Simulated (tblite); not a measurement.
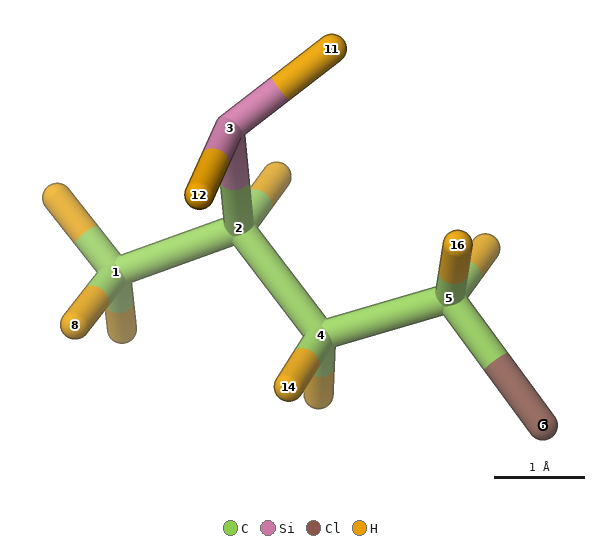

*The structure as given in the input (stick view, seen at a tilt; atoms are numbered from 1 in the order of the input).*

Bond lengths as drawn: C–C 1.52 to 1.53 Å, C–Cl 1.79 Å, C–H 1.09 to 1.10 Å, C–Si 1.91 Å and H–Si 1.46 Å.

## Run report: C₄H₁₀ClSi, frequency calculation

- system: C₄H₁₀ClSi, multiplicity 2
- method: GFN2-xTB harmonic vibrations, gas phase (tblite 0.8.0)

It belongs to a series of runs on one base structure; here: H removed from Si.

**Input file**
```
{"job": {"kind": "ir", "xc": "GFN2-xTB", "basis": "xTB"}, "charge": 0, "multiplicity": 2}
C      1.747317     0.025224    -1.029336
C      0.439316    -0.442333    -0.390852
Si     0.762016    -1.386118     1.235342
C     -0.475734     0.769428    -0.170439
C     -1.859759     0.359289     0.294723
Cl    -2.911530     1.788615     0.488327
H      1.555932     0.554998    -1.962072
H      2.280838     0.699896    -0.362502
H      2.395102    -0.821457    -1.245487
H     -0.060369    -1.112025    -1.100423
H     -0.331002    -2.264044     1.636259
H      1.222057    -0.503197     2.300324
H     -0.569564     1.328328    -1.106662
H     -0.028218     1.439581     0.567534
H     -2.346213    -0.292428    -0.431929
H     -1.827787    -0.134812     1.265781
```

The first line tells a small driver script what to run in tblite; the rest is the geometry in Å.

Run as:
```bash
OMP_NUM_THREADS=1 python <driver script> task.json out
```

**The program's output**
```
mode    cm-1     km/mol
  1      64.7      2.66
  2      83.6      0.02
  3     137.0      0.03
  4     150.7      1.32
  5     217.7      0.69
  6     226.1      0.20
  7     306.2      0.53
  8     358.1      0.64
  9     392.9      2.13
 10     529.7     51.14
 11     535.8     59.63
 12     671.6     17.14
 13     741.0    125.36
 14     747.2    104.56
 15     799.6      0.50
 16     940.7      5.82
 17     979.5      2.16
 18    1029.7      8.23
 19    1068.0      4.18
 20    1097.7      4.06
 21    1109.2      0.53
 22    1137.9      4.54
 23    1231.3     11.92
 24    1246.8      0.95
 25    1285.0      4.97
 26    1298.7      2.13
 27    1336.7      5.52
 28    1421.9      1.51
 29    1447.0      1.62
 30    1498.7      1.58
 31    1504.8      1.93
 32    1511.0      4.32
 33    2289.4    130.17
 34    2309.1    486.57
 35    2916.8     39.18
 36    2946.9     23.95
 37    2970.2      3.94
 38    2978.2     22.42
 39    2980.3     23.81
 40    3006.0     50.04
 41    3024.3     39.94
 42    3033.2     25.01
```

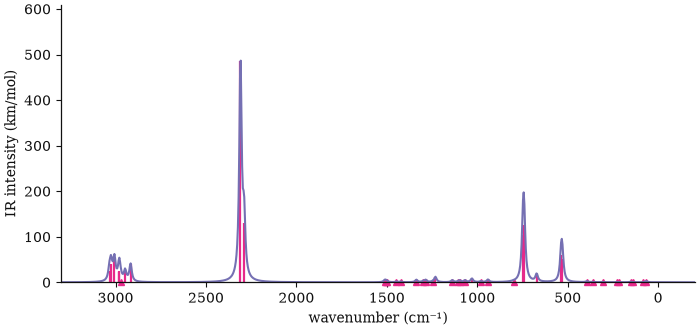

*Harmonic infrared spectrum, unscaled: sticks (degenerate modes added up, dark ones marked on the axis) with a Lorentzian envelope of 16 cm⁻¹ full width, scaled to the tallest stick.*

42 modes from 65 to 3033 cm⁻¹, none imaginary. The strongest line is at 2309 cm⁻¹ (487 km/mol).

**Summary**

| quantity | value |
| --- | --- |
| outcome | converged |
| total energy | −540.9279 eV |
| zero-point energy | 79.4280 kcal/mol |
| hardware | 1 CPU thread, shared host |
| peak memory | 0.18 GiB |

Time and hardware: the GFN2-xTB harmonic vibrations run behind this (16 atoms in its input) needed 0.44 s of wall time on one thread of Arm Neoverse V2. The machine was shared, so the time is rough.
